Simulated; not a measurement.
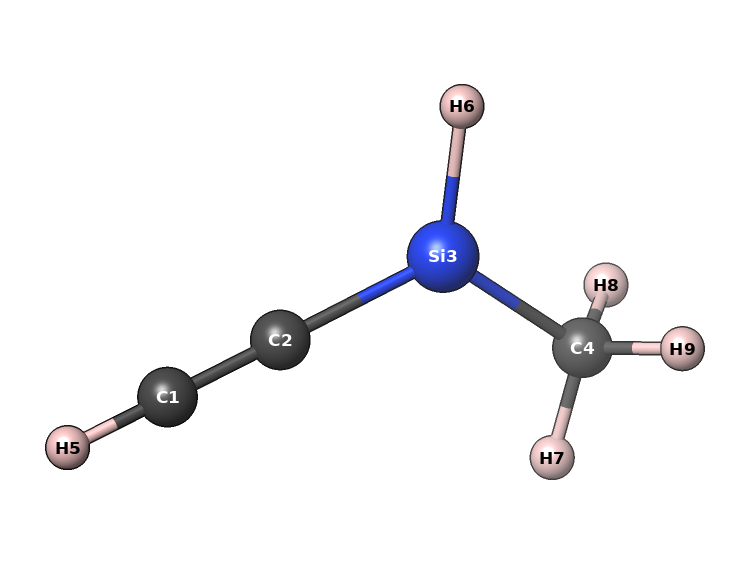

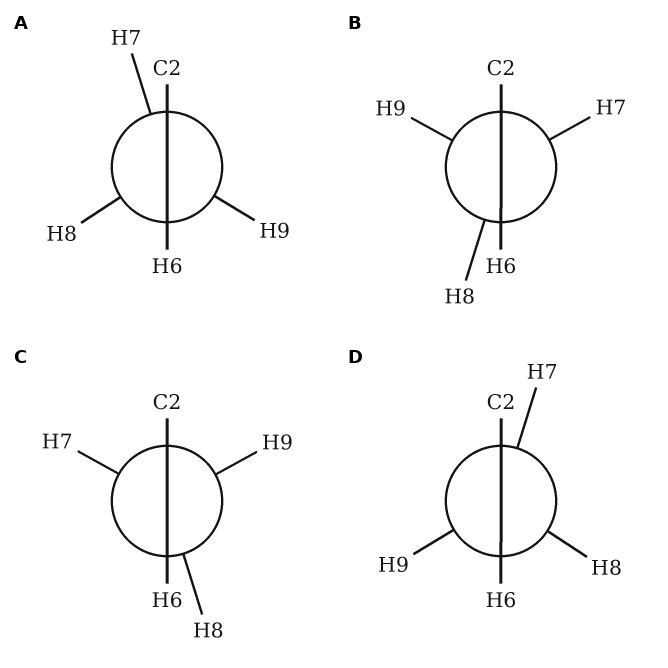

Atoms fade into the background with distance from the viewer. Bonds that would overlap in a projection are set slightly apart. Charge +1, singlet. The computed structure is the end point of a PBE0-D4/def2-TZVP optimisation. No frequency run is at hand to confirm it as a minimum.

**Which Newman projection shows the view along Si3–C4, with Si3 in front?**

D. The torsion angle C2–Si3–C4–H7 is 1°, synperiplanar (eclipsed).

Timing: the PBE0-D4/def2-TZVP run behind this (9 atoms in its input) needed 12 s of wall time on 2 threads of Intel Xeon at 2.3 GHz. The host was shared with other jobs. The program was a development build.
